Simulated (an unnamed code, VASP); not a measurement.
## Cross-check of GaHW2CNClF2 (H-GaN-Cl chair under W2CF2 MXene, AA) between VASP and the unnamed code

Aim: how closely do two programs agree when they are given the same cell, functional and k mesh? The structure shown is the end of the unnamed-code relaxation below.

Calculated with the unnamed code; plane waves, with VASP 6.6.1 beside it; single point at r2SCAN with D4.

## (1) Set-up

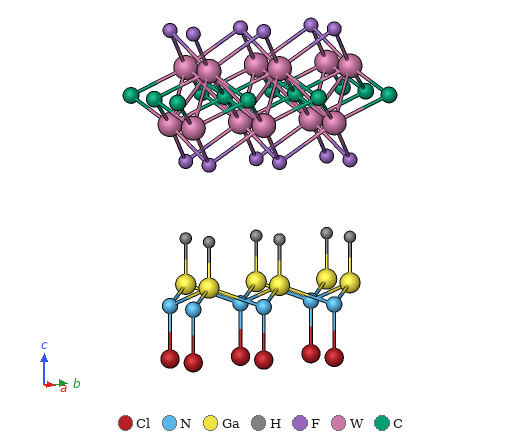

The cell as given, from the side, with the c axis up (chlorine red, nitrogen blue, gallium yellow, hydrogen grey, fluorine purple, tungsten pink, carbon teal). 2×3×1 cells are drawn. Some periodic images of atoms are drawn too.

The cell holds 9 atoms: 1 Cl, 1 N, 1 Ga, 1 H, 2 F, 2 W and 1 C. Its edges and angles: a = 3.280 Å, b = 3.280 Å, c = 52.421 Å, α = 90.0°, β = 90.0°, γ = 120.0°. Vacuum lies along c.

Coordinates:

```
Cl N Ga H F W C
1.0
     3.28042    0.00000    0.00000
    -1.64021    2.84093    0.00000
     0.00000    0.00000   52.42093
Cl N Ga H F W C
1 1 1 1 2 2 1
Direct
  0.66667 0.33333 0.39469
  0.66667 0.33333 0.42871
  0.33333 0.66667 0.44123
  0.33333 0.66667 0.47067
  0.33333 0.66667 0.52008
  0.66667 0.33333 0.60551
  0.66667 0.33333 0.54515
  0.33333 0.66667 0.58032
  0.00000 0.00000 0.56275
```

## (2) the unnamed code: relaxation, r2SCAN with D4

The unnamed code runs on its default PAW (the set named soft_2) files.

This run makes the geometry at which the two programs are then compared.

input.yaml

```yaml
crystal:
  lattice:
    - [3.154954, 0.0, 0.0]
    - [-1.577477, 2.7322703118, 0.0]
    - [0.0, 0.0, 52.4209282602]
  atoms:
    - { symbol: Cl, position: [0.6666666667, 0.3333333333, 0.3977419075] }
    - { symbol: "N", position: [0.6666666667, 0.3333333333, 0.4307439939] }
    - { symbol: Ga, position: [0.3333333333, 0.6666666667, 0.443016446] }
    - { symbol: H, position: [0.3333333333, 0.6666666667, 0.4722032622] }
    - { symbol: F, position: [0.3333333333, 0.6666666667, 0.5198941384] }
    - { symbol: W, position: [0.6666666667, 0.3333333333, 0.537551108] }
    - { symbol: C, position: [0.0, 0.0, 0.5610761155] }
    - { symbol: W, position: [0.3333333333, 0.6666666667, 0.5846011229] }
    - { symbol: F, position: [0.6666666667, 0.3333333333, 0.6022580925] }
  periodic: [true, true, false]
kpoints:
  mp_grid: { grid: [12, 12, 1] }
hamiltonian:
  xc: r2scan
  dispersion: d4
scf:
  occupations: { method: fermi_dirac, width: 0.05 }
  convergence: { dr2_threshold: 1.0e-09 }
relax:
  f_tol: 0.004
  max_steps: 90
  cell: {}
output:
  write_potential: true
  write_density: true
  volumetric_format: npy
```

The run is started by

```sh
$ dft run input.yaml --threads 4 --pin off --max-ram 12288MiB --backend cpu --events-out ev --progress --plain --runs-dir out
```

Numbers of over 12 decimals in the logs are rounded to 6 here.

What it wrote:

```text
Warning: relax.cell: scf.convergence.dr2_threshold = 1e-9 eV is looser than the 2.09615838713e-10 eV advised for a relaxation that steers and ends on the stress (1e-10 eV for each atom of the cell: 9, times the square of relax.cell.stress_2d_tol = 0.05 N/m over 20.7 Å (the atoms' height at the walk's start and 5 Å past either face), 2.413e-2 GPa, over a crystal's default 0.05). What an SCF threshold leaves in a stress goes as its square root, and in the free energy as the threshold itself, and one threshold admits the most on a small cell: [figures from the program's tests cut] Set scf.convergence.dr2_threshold to 2.09615838713e-10 eV or tighter. [rest of the remark cut]
Engine: dft, x86_64-unknown-linux-gnu
Pseudopotentials: kind: paw
Pseudopotential: Cl, paw, valence charge 7, recommended cutoff 500 eV (meta_gga), Cl.paw
Pseudopotential: N, paw, valence charge 5, recommended cutoff 500 eV (meta_gga), N.paw
Pseudopotential: Ga, paw, valence charge 13, recommended cutoff 500 eV (meta_gga), Ga.paw
Pseudopotential: H, paw, valence charge 1, recommended cutoff 500 eV (meta_gga), H.paw
Pseudopotential: F, paw, valence charge 7, recommended cutoff 500 eV (meta_gga), F.paw
Pseudopotential: W, paw, valence charge 14, recommended cutoff 500 eV (meta_gga), W.paw
Pseudopotential: C, paw, valence charge 4, recommended cutoff 500 eV (meta_gga), C.paw
Functional definition: r2SCAN
  parameter k0 = 0.174
  parameter k1 = 0.065
  parameter a1 = 4.9479
  exchange = r2scan_x(k0 = k0, k1 = k1, a1 = a1)
  correlation = r2scan_c
Crystal: 9 atoms, lattice volume = 451.878 Å³
Basis set: ecut = 500 eV, 11375 PW (Γ), exchange–correlation on 96×96×1536 points (64 copies of the dense FFT grid, shifted against one another)
Bands: 45, of which v1, the nominal top of the filled ones, is band 36 counted from 1 (35 counted from 0)
Symmetry: 6 space group operations
Space group: P3m1 (ITA 156), of the structure as read, at distance tolerance 7.7e-5 Å
k-points: 19 of 144 (time reversal used)
Non-local potential: Cl, projectors of the file, l = 0: 2, l = 1: 2, l = 2: 2
Non-local potential: N, projectors of the file, l = 0: 2, l = 1: 2, l = 2: 1
Non-local potential: Ga, projectors of the file, l = 0: 2, l = 1: 2, l = 2: 3, l = 3: 1
Non-local potential: H, projectors of the file, l = 0: 2, l = 1: 1
Non-local potential: F, projectors of the file, l = 0: 2, l = 1: 2, l = 2: 1
Non-local potential: W, projectors of the file, l = 0: 3, l = 1: 2, l = 2: 2, l = 3: 1
Non-local potential: C, projectors of the file, l = 0: 2, l = 1: 2, l = 2: 1
PAW form: soft (Blöchl's): semilocal exchange-correlation on the pseudo side does not see the compensation charge
PAW frozen core: Cl, regenerated for the run's functional (the file was generated under x = pbe(κ = 0.804, μ = 0.219515), c = pbe(β = 0.066725))
PAW frozen core: N, regenerated for the run's functional (the file was generated under x = pbe(κ = 0.804, μ = 0.219515), c = pbe(β = 0.066725))
PAW frozen core: Ga, regenerated for the run's functional (the file was generated under x = pbe(κ = 0.804, μ = 0.219515), c = pbe(β = 0.066725))
PAW frozen core: F, regenerated for the run's functional (the file was generated under x = pbe(κ = 0.804, μ = 0.219515), c = pbe(β = 0.066725))
PAW frozen core: W, regenerated for the run's functional (the file was generated under x = pbe(κ = 0.804, μ = 0.219515), c = pbe(β = 0.066725))
PAW frozen core: C, regenerated for the run's functional (the file was generated under x = pbe(κ = 0.804, μ = 0.219515), c = pbe(β = 0.066725))
PAW one-centre angular grid: Cl, 302 points (default); XC on 160 Gauss nodes
PAW one-centre angular grid: N, 302 points (default); XC on 160 Gauss nodes
PAW one-centre angular grid: Ga, 590 points (default); XC on 160 Gauss nodes
PAW one-centre angular grid: H, 302 points (default); XC on 160 Gauss nodes
PAW one-centre angular grid: F, 302 points (default); XC on 160 Gauss nodes
PAW one-centre angular grid: W, 590 points (default); XC on 160 Gauss nodes
PAW one-centre angular grid: C, 302 points (default); XC on 239 of its mesh's 2573 points in the sphere
Initial density: superposition of atomic densities (neutral atoms: chi_scale 0, normalization atom), corrected by the library's trained network
[...]
iter 10 met the thresholds in force, and the SCF goes on: an eigenvalue changes by 7.92 meV, over its tolerance of 1.01 meV (output.eigenvalues, Limitations)
SCF iter  10: F=-27939.414443 eV  HF=-27939.414443 eV  |F-HF|=3.26e-9  |Δ(HF+E_count)|=  4.00e-11  Δρ=4.11e-8  dr2=4.44e-12  dr2_τ=1.36e-12  ethr=1.00e-12  ⟨swp⟩=9.6  Hψ=6078  notcnv=0
Mixer restart at iter 10: flushing history
SCF iter  11: F=-27939.414443 eV  HF=-27939.414443 eV  |F-HF|=2.73e-10  |Δ(HF+E_count)|=   3.51e-9  Δρ=7.62e-8  dr2=9.50e-11  dr2_τ=3.16e-12  ethr=1.00e-12  ⟨swp⟩=12.8  Hψ=6664  notcnv=0
SCF 11 converged in 11 iterations: F = -27939.414443 eV  dr2 = 9.50e-11
relax step  11: F+E_penalty+E_count = -27939.41444285 eV  Δ(F+E_penalty+E_count) = -5.236e-3 eV  max|allowed force component| = 9.091e-4 eV/Å  Δτ_max = 0.0000 Å  P = -0.009 N/m  Ω = 488.533 Å³  fix = [c, alpha, beta]  reactions: c -0.000 N/m  stress off target by 8.56e-3 N/m on what of the cell is left free  SCF on the basis re-selected at this cell (its energy is not comparable with the rows above)  (11 SCF iters)
basis re-selected at this cell: Δ(F+E_penalty+E_count) = -5.236e-3 eV, ΔP = -0.010 N/m vs the last step (what re-selecting the basis moved, of the pressure what is left beyond the Pulay correction that the steps carried, after the strain that the cell walked since its last selection, with what the two solves' SCF thresholds leave and, on support functions, any second-order correction that the steps lacked; it is no m [...]
WARN: The output density's exchange-correlation potential varies sharply where the density is thin. Do not read a vacuum level from v_tot or v_xc, or from such a field of the output density. On a cell that repeats whose density bears no net charge and no dipole along the vacuum's axis use v_es (v_loc + v_h of the components); under efield.dipole_correction with no amplitude use v_es + v_field, which holds any externa [...]
SCF converged after 11 iterations
an eigenvalue changed by more than its tolerance at an iteration that met the thresholds in force, so the SCF went on 2 times, its first undamped step at iteration 10: the last check found none over its tolerance
Free energy (F): -27939.414443 eV
Harris-Foulkes:  -27939.414443 eV  (|F-HF|=2.73e-10)
Internal energy: -27939.410921 eV  (E = F + TS)
E sigma→0 (E₀):  -27939.412682 eV
Entropy (-TS):   -0.003522 eV (-0.391 meV/atom)
Fermi energy:    -4.039920 eV
--- Per-component energies (eV) ---
  E_band       = -1675.724453
  E_kinetic    = 1833.164318
  E_local      = -455538.869973  (includes V_loc(G=0)·N_el)
  E_nonlocal   = 683.130520
  E_hartree    = 226623.695547
  E_xc         = -937.313542
  E_vxc        = -1106.362427  (∫ρ·V_xc dr)
  E_paw        = -20495.858148  (= ΣΔE_a)
  E_vpaw       = -857.175008  (= ΣTr[D̂ρ^β])
  E_aug_tail   = 0.001626  (compensation charges beyond the density's cutoff)
  E_vtau       = 62.993733  (kinetic-family band-sum trace: ∫τ·v_τ [+ j·A + Jᵃ·Aᵃ] dr)
  E_ewald      = 219895.368922
  E_disp       = -0.647696  (pairwise vdW)
  E_core_change = -2.082496  (= ΣΔE_core)
  E_smearing   = -0.003522  (= −TS)
  E_closure    = 0.000000  (closes the sum)
  Σ components = -27939.414443   (vs F -27939.414443, Δ=0.00e0)
--- Forces (eV/Å), atoms counted from 1 ---
  atom   1  Cl    -0.00000000    -0.00000000     0.00012351
  atom   2  N      0.00000000    -0.00000000     0.00010068
  atom   3  Ga    -0.00000000    -0.00000000    -0.00014541
  atom   4  H      0.00000000    -0.00000000    -0.00008151
  atom   5  F      0.00000000     0.00000000     0.00090914
  atom   6  W     -0.00000000    -0.00000000    -0.00084230
  atom   7  C      0.00000000    -0.00000000     0.00000947
  atom   8  W      0.00000000     0.00000000     0.00074291
  atom   9  F     -0.00000000    -0.00000000    -0.00081632
  max |Σ_I F_I| component: 1.59e-7 eV/Å
--- 2D stress c σ (N/m, compression-positive) ---
       -0.008556       0.000000       0.000000
       -0.000000      -0.008556       0.000000
        0.000000       0.000000      -0.000000
  P = ½ c Tr σ = -0.0086 N/m
--- Band table (eV; the first three rows and the last of 19) ---
  k-point 0: bands = [... 32 lower, -7.6781, -5.7122, -5.7122, -4.5701, -4.1056, -3.5918, -2.8581, -2.8581, ... 5 higher]
  k-point 1: bands = [... 32 lower, -7.5230, -5.9780, -5.7770, -4.5338, -3.8215, -3.3937, -3.0106, -2.8674, ... 5 higher]
  k-point 2: bands = [... 32 lower, -7.1110, -6.6077, -5.9474, -4.5992, -3.5288, -3.1054, -2.8609, -2.7876, ... 5 higher]
  k-point 18: bands = [... 32 lower, -7.2840, -6.5206, -6.2149, -6.2007, -2.7782, -2.7660, -2.3847, -1.4180, ... 5 higher]
  the weakly bound empty levels are not read free of the cell's end (no_gap_told)
--- Relaxed structure (10 steps of the walk, 10 accepted, 1 SCFs on fresh bases) ---
  F+E_penalty+E_count = -27939.41444285 eV   max|allowed force component| = 9.091e-4 eV/Å   (the final SCF, on the basis selected at the relaxed cell)
  cell:  # Å, volume = 488.5331 Å³
    - [3.280419, 0, 0]
    - [-1.640210, 2.840926, 0]
    - [0, 0, 52.4209282602]
  atoms:
    - { symbol: Cl, position: [0.666667, 0.333333, 0.394690] }
    - { symbol: N, position: [0.666667, 0.333333, 0.428709] }
    - { symbol: Ga, position: [0.333333, 0.666667, 0.441226] }
    - { symbol: H, position: [0.333333, 0.666667, 0.470666] }
    - { symbol: F, position: [0.333333, 0.666667, 0.520076] }
    - { symbol: W, position: [0.666667, 0.333333, 0.545146] }
    - { symbol: C, position: [1.027511143966103e-18, 0, 0.562747] }
    - { symbol: W, position: [0.333333, 0.666667, 0.580317] }
    - { symbol: F, position: [0.666667, 0.333333, 0.605510] }
```

Elapsed: 4.1 min, on 4 threads of Intel Xeon Platinum 8488C (Sapphire Rapids), shared host; peak memory 2 GiB.

(Continued in part 2 of 2.)

[Lines on the potential files, build, host, timing and source positions are cut from VASP's logs without a mark.]

[Logs are printed without paths, hosts, clocks, repeated set-up lines and the standing remarks that a program may print on its own settings, such as how far it seeks lower states.]

[Hosts, paths, dates, database ids (printed as entryN), source tags and the programs' standing remarks are cut or masked in the printed files.]
